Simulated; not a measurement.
# SnSiNH6Cl3: geometry relaxation (part 1 of 2)

System: SnSiNH6Cl3.
Method: RHF/def2-SVP.

The input holds or restrains some coordinates. It belongs to a series of runs on one base structure; here: pulled along the bonds that form and break, towards end B. Figures and captions count atoms from 1; the log counts them from 0 in places.

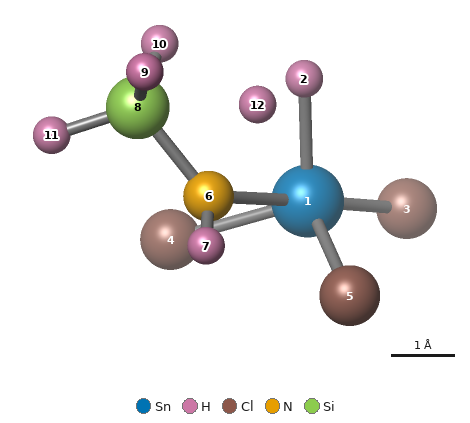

Figure 1. The input geometry (ball-and-stick view, seen at a tilt; atoms are numbered from 1 in the order of the input). Sticks mark near contacts. Bond lengths as drawn: Cl–Sn 2.41 Å, H–N 1.06 Å, H–Si 1.46 Å, H–Sn 2.09 Å, N–Si 1.82 Å and N–Sn 2.40 Å.

### Input file
```yaml
crystal:
  periodic: [false, false, false]
  atoms:
    - { symbol: Sn, position_ang: [0.0, 0.0, 0.0] }
    - { symbol: H, position_ang: [0.0, 0.0, 2.09] }
    - { symbol: Cl, position_ang: [2.2726, 0.0, -0.8025] }
    - { symbol: Cl, position_ang: [-1.1351, 1.9666, -0.8025] }
    - { symbol: Cl, position_ang: [-1.1351, -1.9666, -0.8025] }
    - { symbol: "N", position_ang: [-2.2776, 0.0, 0.7568] }
    - { symbol: H, position_ang: [-2.9976, -0.6071, 0.2705] }
    - { symbol: Si, position_ang: [-2.7684, 1.0424, 2.1656] }
    - { symbol: H, position_ang: [-3.4362, 0.2206, 3.1707] }
    - { symbol: H, position_ang: [-1.5821, 1.6591, 2.7522] }
    - { symbol: H, position_ang: [-3.681, 2.0851, 1.7058] }
    - { symbol: H, position_ang: [-1.0919, 0.0, 1.9721] }
basis:
  gaussian: { orbitals: def2-SVP }
hamiltonian:
  xc: hf
relax:
  f_tol: 0.15
  max_steps: 25
  restrain:
    - { distance: [0, 5], at: 2.1, k: 30.0 }
    - { distance: [11, 1], at: 0.66, k: 30.0 }
    - { distance: [0, 1], at: 2.94, k: 30.0 }
    - { distance: [11, 5], at: 2.26, k: 30.0 }
output:
  orbitals: {}
```

Run as:
```bash
dft run input.yaml --threads 4 --pin off --max-ram 5120MiB --backend cpu --events-out ev --progress --plain --runs-dir out
```

### What the program printed
```
The last accepted step is kept in [file] (removed where the run ends without a failure and the disk answers)
Engine: dft, aarch64-unknown-linux-gnu
Functional definition: HF
  exchange = exact_x
  correlation = 0
1543 factors; integrals over basis functions are off by at most 5.4e-4 eV
mean field evaluation 1: about -52731.8330 eV, gradient 4.3e1 eV
mean field evaluation 2: about -52731.9997 eV, gradient 4.3e1 eV
mean field evaluation 4: about -52737.2860 eV, gradient 5.5e0 eV
mean field evaluation 8: about -52737.4047 eV, gradient 4.7e-1 eV
mean field evaluation 16: about -52721.9819 eV, gradient 5.5e1 eV
mean field -52737.40750415 eV, -1938.0639790787 hartree, gradient 2.7e-5 eV, S^2 0.000000; 0 other end points of the search recorded, 0 dependent functions left out
the calculation of the forces begins
reference -52737.40750415 eV, -1938.0639790787 hartree; 50, 50 occupied and 92, 92 virtual orbitals, 1543 factors
relax step   1: F+E_penalty+E_count = -52737.40750415 eV  Δ(F+E_penalty+E_count) = +0.000e0 eV  max|allowed force component| = 3.670e0 eV/Å  E_restraint = 19.80826823 eV  max|allowed force component, restraints' pulls added| = 2.561e1 eV/Å  Δτ_max = 0.0000 Å  (56 SCF iters, accepted)
  distance Sn 0 - N 5 = 2.4000 Å
  distance H 11 - H 1 = 1.0982 Å
  distance Sn 0 - H 1 = 2.0900 Å
  distance H 11 - N 5 = 1.6979 Å
these checks for a lower state are left out or cut short: starts, cluster_reference, orbital_swaps, neighbouring_geometries, increment
1543 factors; integrals over basis functions are off by at most 4.6e-4 eV
mean field evaluation 32: about -52738.2583 eV, gradient 1.0e-4 eV
mean field -52738.25834517 eV, -1938.0952469096 hartree, gradient 2.3e-5 eV, S^2 0.000000; 0 other end points of the search recorded, 0 dependent functions left out
[... from here on the field's lines of each further geometry are left out, up to the last ...]
relax step   2: F+E_penalty+E_count = -52738.25834517 eV  Δ(F+E_penalty+E_count) = -8.508e-1 eV  max|allowed force component| = 3.264e0 eV/Å  E_restraint = 7.30144653 eV  max|allowed force component, restraints' pulls added| = 1.691e1 eV/Å  Δτ_max = 0.1950 Å  (49 SCF iters, accepted)
relax step   3: F+E_penalty+E_count = -52739.20314846 eV  Δ(F+E_penalty+E_count) = -9.448e-1 eV  max|allowed force component| = 2.949e0 eV/Å  E_restraint = 1.55501846 eV  max|allowed force component, restraints' pulls added| = 8.351e0 eV/Å  Δτ_max = 0.1946 Å  (43 SCF iters, accepted)
relax step   4: F+E_penalty+E_count = -52740.95557452 eV  Δ(F+E_penalty+E_count) = -1.752e0 eV  max|allowed force component| = 2.550e0 eV/Å  E_restraint = 0.05707781 eV  max|allowed force component, restraints' pulls added| = 1.942e0 eV/Å  Δτ_max = 0.1948 Å  (39 SCF iters, accepted)
relax step   5: F+E_penalty+E_count = -52741.81962576 eV  Δ(F+E_penalty+E_count) = -8.641e-1 eV  max|allowed force component| = 1.853e0 eV/Å  E_restraint = 0.04541278 eV  max|allowed force component, restraints' pulls added| = 6.689e-1 eV/Å  Δτ_max = 0.1948 Å  (37 SCF iters, accepted)
relax step   6: F+E_penalty+E_count = -52742.39285297 eV  Δ(F+E_penalty+E_count) = -5.732e-1 eV  max|allowed force component| = 1.386e0 eV/Å  E_restraint = 0.09797926 eV  max|allowed force component, restraints' pulls added| = 1.278e0 eV/Å  Δτ_max = 0.1950 Å  (36 SCF iters, accepted)
relax step   7: F+E_penalty+E_count = -52742.68602325 eV  Δ(F+E_penalty+E_count) = -2.932e-1 eV  max|allowed force component| = 1.098e0 eV/Å  E_restraint = 0.08820075 eV  max|allowed force component, restraints' pulls added| = 8.590e-1 eV/Å  Δτ_max = 0.1944 Å  (36 SCF iters, accepted)
relax step   8: F+E_penalty+E_count = -52742.87580349 eV  Δ(F+E_penalty+E_count) = -1.898e-1 eV  max|allowed force component| = 1.166e0 eV/Å  E_restraint = 0.07697380 eV  max|allowed force component, restraints' pulls added| = 6.168e-1 eV/Å  Δτ_max = 0.1994 Å  (36 SCF iters, accepted)
relax step   9: F+E_penalty+E_count = -52742.97605928 eV  Δ(F+E_penalty+E_count) = -1.003e-1 eV  max|allowed force component| = 1.436e0 eV/Å  E_restraint = 0.07043201 eV  max|allowed force component, restraints' pulls added| = 2.290e-1 eV/Å  Δτ_max = 0.2000 Å  (36 SCF iters, accepted)
relax step  10: F+E_penalty+E_count = -52743.01443560 eV  Δ(F+E_penalty+E_count) = -3.838e-2 eV  max|allowed force component| = 1.501e0 eV/Å  E_restraint = 0.07297378 eV  max|allowed force component, restraints' pulls added| = 1.909e-1 eV/Å  Δτ_max = 0.2000 Å  (36 SCF iters, accepted)
relax step  11: F+E_penalty+E_count = -52743.04234933 eV  Δ(F+E_penalty+E_count) = -2.791e-2 eV  max|allowed force component| = 1.579e0 eV/Å  E_restraint = 0.07514878 eV  max|allowed force component, restraints' pulls added| = 1.691e-1 eV/Å  Δτ_max = 0.2000 Å  (33 SCF iters, accepted)
relax step  12: F+E_penalty+E_count = -52743.08578928 eV  Δ(F+E_penalty+E_count) = -4.344e-2 eV  max|allowed force component| = 1.079e0 eV/Å  E_restraint = 0.11143332 eV  max|allowed force component, restraints' pulls added| = 1.297e0 eV/Å  Δτ_max = 0.1950 Å  (34 SCF iters, accepted)
relax step  13: F+E_penalty+E_count = -52743.11166198 eV  Δ(F+E_penalty+E_count) = -2.587e-2 eV  max|allowed force component| = 1.238e0 eV/Å  E_restraint = 0.09315786 eV  max|allowed force component, restraints' pulls added| = 6.894e-1 eV/Å  Δτ_max = 0.2000 Å  (33 SCF iters, accepted)
relax step  14: F+E_penalty+E_count = -52743.13103329 eV  Δ(F+E_penalty+E_count) = -1.937e-2 eV  max|allowed force component| = 1.376e0 eV/Å  E_restraint = 0.07950136 eV  max|allowed force component, restraints' pulls added| = 2.991e-1 eV/Å  Δτ_max = 0.1958 Å  (35 SCF iters, accepted)
relax step  15: F+E_penalty+E_count = -52743.14340111 eV  Δ(F+E_penalty+E_count) = -1.237e-2 eV  max|allowed force component| = 1.359e0 eV/Å  E_restraint = 0.08527682 eV  max|allowed force component, restraints' pulls added| = 3.672e-1 eV/Å  Δτ_max = 0.1983 Å  (35 SCF iters, accepted)
relax step  16: F+E_penalty+E_count = -52743.18742797 eV  Δ(F+E_penalty+E_count) = -4.403e-2 eV  max|allowed force component| = 1.285e0 eV/Å  E_restraint = 0.12777480 eV  max|allowed force component, restraints' pulls added| = 9.205e-1 eV/Å  Δτ_max = 0.1916 Å  (34 SCF iters, accepted)
relax step  17: F+E_penalty+E_count = -52743.17800897 eV  Δ(F+E_penalty+E_count) = +9.419e-3 eV  max|allowed force component| = 1.109e0 eV/Å  E_restraint = 0.08263941 eV  max|allowed force component, restraints' pulls added| = 4.147e-1 eV/Å  Δτ_max = 0.2000 Å  (35 SCF iters, accepted)
relax step  18: F+E_penalty+E_count = -52743.16882138 eV  Δ(F+E_penalty+E_count) = +9.188e-3 eV  max|allowed force component| = 1.136e0 eV/Å  E_restraint = 0.14880796 eV  max|allowed force component, restraints' pulls added| = 2.993e0 eV/Å  Δτ_max = 0.1899 Å  (35 SCF iters, rejected (line search))
the calculation of the forces begins
reference -52743.19195181 eV, -1938.2765536093 hartree; 50, 50 occupied and 92, 92 virtual orbitals, 1544 factors
relax step  19: F+E_penalty+E_count = -52743.19195181 eV  Δ(F+E_penalty+E_count) = -1.394e-2 eV  max|allowed force component| = 1.210e0 eV/Å  E_restraint = 0.07363425 eV  max|allowed force component, restraints' pulls added| = 1.395e-1 eV/Å  Δτ_max = 0.0948 Å  (35 SCF iters, accepted)
  distance Sn 0 - N 5 = 2.0569 Å
  distance H 11 - H 1 = 0.7130 Å
  distance Sn 0 - H 1 = 2.9476 Å
  distance H 11 - N 5 = 2.2737 Å
1544 factors; integrals over basis functions are off by at most 4.1e-4 eV
mean field evaluation 160: about -52739.6371 eV, gradient 3.5e1 eV
```

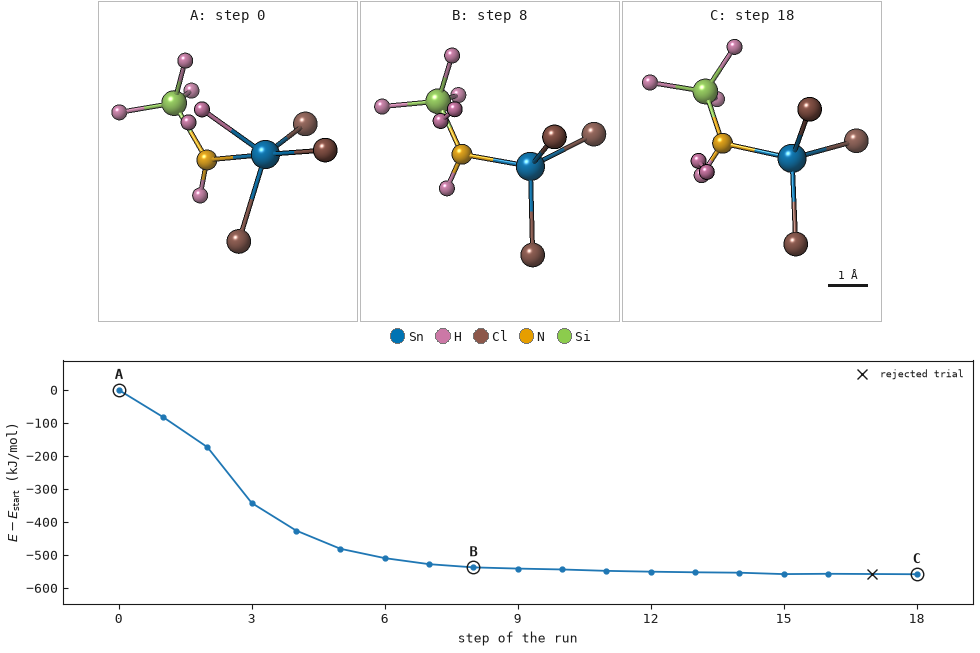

Figure 2. Frames of the restrained relaxation (ball-and-stick view, seen at a tilt) above the curves, on which the letters mark them (the first geometry is step 0 here and step 1 in the log).

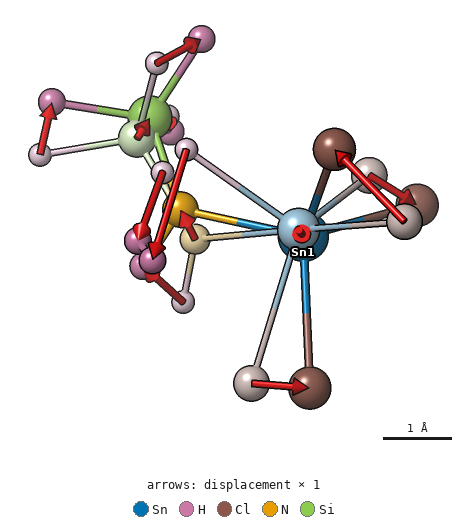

Figure 3. Start (faint) and end (solid) with the displacements as red arrows, at true length (ball-and-stick view, seen at a tilt). The two geometries are laid on each other by the best rigid fit. The largest move after the best rigid fit is that of H2, 1.86 Å. Largest moves by element: H 1.86 Å, Cl 1.65 Å, Sn 0.75 Å, N 0.54 Å, Si 0.40 Å. Distances before and after: Sn1–H2 2.090 → 2.948 Å, H2–H12 1.098 → 0.713 Å, Sn1–N6 2.400 → 2.057 Å, Sn1–Cl3 2.410 → 2.316 Å. New bonds form: H2–H12 (1.10 → 0.71 Å). Among the angles that change: Cl3–Sn1–N6 178.9° → 114.1°, Cl4–Sn1–N6 70.0° → 109.2°, Sn1–N6–H7 120.0° → 111.1°. After 18 geometry steps the energy has fallen by 558.1 kJ/mol. The largest force component goes from 3.7 to 1.2 eV/Å. The line search rejected the trial step at point 17 (counted from 0) and went back. (Atoms are counted from 1 in the order of the input.)

```
mean field -52743.19195181 eV, -1938.2765536093 hartree, gradient 7.5e-5 eV, S^2 0.000000; 1 other end points of the search recorded, 0 dependent functions left out
the calculation of the forces begins
reference -52743.19195181 eV, -1938.2765536093 hartree; 50, 50 occupied and 92, 92 virtual orbitals, 1544 factors
Total energy: -52743.19195181 eV, -1938.2765536093 hartree
Atom 0 at    -0.622050     0.267430    -0.252122 Å, force    -0.923683     0.083567     0.724315 eV/Å
Atom 1 at     0.119032    -1.692994     1.820483 Å, force     1.210123    -0.912645    -0.223127 eV/Å
Atom 2 at     1.489310     0.838873     0.510202 Å, force    -0.005930     0.013337     0.003584 eV/Å
Atom 3 at    -1.240944     1.943335    -1.739804 Å, force     0.004507     0.003117    -0.010277 eV/Å
Atom 4 at    -0.530052    -1.743136    -1.404157 Å, force     0.001785     0.001915     0.004338 eV/Å
Atom 5 at    -2.039995     0.120568     1.230675 Å, force     0.589231     0.328922    -1.047746 eV/Å
Atom 6 at    -2.497476    -0.775851     1.206650 Å, force    -0.000236     0.034214     0.015690 eV/Å
Atom 7 at    -2.850357     1.410037     2.084629 Å, force     0.020535    -0.032868    -0.029212 eV/Å
Atom 8 at    -3.253454     0.921425     3.422562 Å, force     0.000359     0.015225     0.001877 eV/Å
Atom 9 at    -1.885058     2.525434     2.206683 Å, force    -0.009309    -0.007199    -0.002105 eV/Å
Atom 10 at    -4.060381     1.906162     1.386443 Å, force     0.001065    -0.005527     0.018528 eV/Å
Atom 11 at    -0.460974    -1.321182     2.003955 Å, force    -0.888448     0.477942     0.544135 eV/Å
Dipole moment:    -0.316135    -0.184161     0.300776 e Å
```

### Trajectory as extended XYZ (Å, eV, eV/Å), 19 frames, from step=1 to step=19
```
12
Properties=species:S:1:pos:R:3:forces:R:3 step=1 energy=-52737.40750
Sn    0.0000    0.0000    0.0000   -3.1019   0.1229  -0.4025
H     0.0000    0.0000    2.0900   -0.8223   0.0128  -1.2785
Cl    2.2726    0.0000   -0.8025   -1.2254  -0.0211   0.7171
Cl   -1.1351    1.9666   -0.8025    1.8295   0.3188  -0.5915
Cl   -1.1351   -1.9666   -0.8025    1.7403  -0.2096  -0.4675
N    -2.2776    0.0000    0.7568    0.8286   0.9184   3.6700
H    -2.9976   -0.6071    0.2705    1.6141   0.8218   1.7103
Si   -2.7684    1.0424    2.1656   -1.5840  -0.7851  -2.6103
H    -3.4362    0.2206    3.1707   -0.1872  -0.0828   0.5373
H    -1.5821    1.6591    2.7522    0.4337   0.0717   0.1348
H    -3.6810    2.0851    1.7058   -0.2901   0.4924   0.1606
H    -1.0919    0.0000    1.9721    0.7648  -1.6600  -1.5798
12
Properties=species:S:1:pos:R:3:forces:R:3 step=2 energy=-52738.25835
Sn   -0.1059    0.0016   -0.1637   -3.2638  -0.0109   0.0337
H    -0.0800    0.0001    2.2628   -1.5933  -0.1676  -0.5484
Cl    2.2532   -0.0003   -0.7940   -1.7716  -0.0164   0.9279
Cl   -1.1172    1.9794   -0.8155    1.5209   1.4483  -1.2067
Cl   -1.1184   -1.9776   -0.8138    1.3156  -1.3126  -1.1553
N    -2.2694    0.0218    0.6988    0.3168   0.5901   3.0962
H    -2.9855   -0.6056    0.2836    1.2611   0.7807   0.6974
Si   -2.7778    1.0313    2.1363   -0.4384  -0.9979  -2.4256
H    -3.4371    0.2208    3.1737   -0.1136  -0.0872   0.2618
H    -1.5825    1.6568    2.7502   -0.1233   0.0779  -0.0443
H    -3.6852    2.0912    1.7071   -0.3384   0.4325   0.0815
H    -0.9266   -0.0194    2.0507    3.2280  -0.7371   0.2820
12
Properties=species:S:1:pos:R:3:forces:R:3 step=3 energy=-52739.20315
Sn   -0.2347    0.0017   -0.2837   -1.8842  -0.0455   0.6833
H    -0.1128   -0.0099    2.3948    2.6811  -0.1153   0.9545
Cl    2.2096   -0.0004   -0.7723   -2.2244  -0.0142   0.8562
Cl   -1.0932    2.0207   -0.8458    1.0749   2.1027  -1.4519
Cl   -1.0996   -2.0165   -0.8441    0.8061  -1.9865  -1.4746
N    -2.2626    0.0329    0.6517    0.5152   1.1662   2.9494
H    -2.9709   -0.5950    0.2805    0.7774   0.0594   0.1841
Si   -2.7790    1.0156    2.1009    0.1088  -0.7038  -1.7330
H    -3.4371    0.2201    3.1724    0.0160  -0.0929  -0.1151
H    -1.5910    1.6588    2.7470   -0.3737  -0.0118  -0.2754
H    -3.6900    2.0957    1.7074   -0.2891   0.2206  -0.0242
H    -0.7709   -0.0236    2.1674   -1.2083  -0.5789  -0.5533
12
Properties=species:S:1:pos:R:3:forces:R:3 step=4 energy=-52740.95557
Sn   -0.3976    0.0033   -0.3471   -1.3122   0.1601   0.4725
H    -0.0293   -0.0275    2.5299    2.5500  -0.0111   1.0186
Cl    2.0302   -0.0024   -0.7080   -1.8305  -0.0286   0.6875
Cl   -1.0049    2.1556   -0.9552    0.7840   0.7056  -0.9033
Cl   -1.0360   -2.1399   -0.9589    0.4998  -0.5161  -0.8336
N    -2.2442    0.0611    0.6894    0.4833   0.2649   1.2594
H    -2.9147   -0.5973    0.3047    0.5767   0.0682   0.2163
Si   -2.7997    1.0258    2.0798    0.3934  -0.1219  -0.6029
H    -3.4389    0.2118    3.1549   -0.0122  -0.0699  -0.2835
H    -1.6149    1.6684    2.7282   -0.3545   0.0135  -0.2777
H    -3.7159    2.1087    1.6972   -0.2690   0.0658  -0.1054
H    -0.6665   -0.0676    2.2613   -1.5089  -0.5304  -0.6477
12
Properties=species:S:1:pos:R:3:forces:R:3 step=5 energy=-52741.81963
Sn   -0.4891    0.0254   -0.3484   -1.3517   0.1122   0.3129
H     0.0637   -0.0486    2.5532    1.8527   0.1052   0.6926
Cl    1.8568   -0.0055   -0.6194   -0.6502  -0.0087   0.5709
Cl   -0.9182    2.2074   -1.0578    0.3552   0.2004  -0.5925
Cl   -0.9868   -2.1480   -1.0452    0.1784  -0.0762  -0.6002
N    -2.2401    0.0482    0.7613    0.8313   0.1855   0.2216
H    -2.8848   -0.6087    0.3513    0.1549  -0.1035   0.1852
Si   -2.8125    1.0510    2.0774    0.1370  -0.1007   0.0007
H    -3.4527    0.2085    3.1267   -0.0508   0.0479  -0.1654
H    -1.6333    1.6952    2.7111   -0.1975   0.0900  -0.1682
H    -3.7498    2.1113    1.6752   -0.1821   0.0502  -0.1196
H    -0.5857   -0.1360    2.2909   -1.0772  -0.5024  -0.3381
```

Run time: the run behind this (12 atoms in its input) needed 42 s on 4 threads of Arm Neoverse V2, with a peak memory of 0.48 GiB. The host was shared, so the time is rough. The program was a development build.
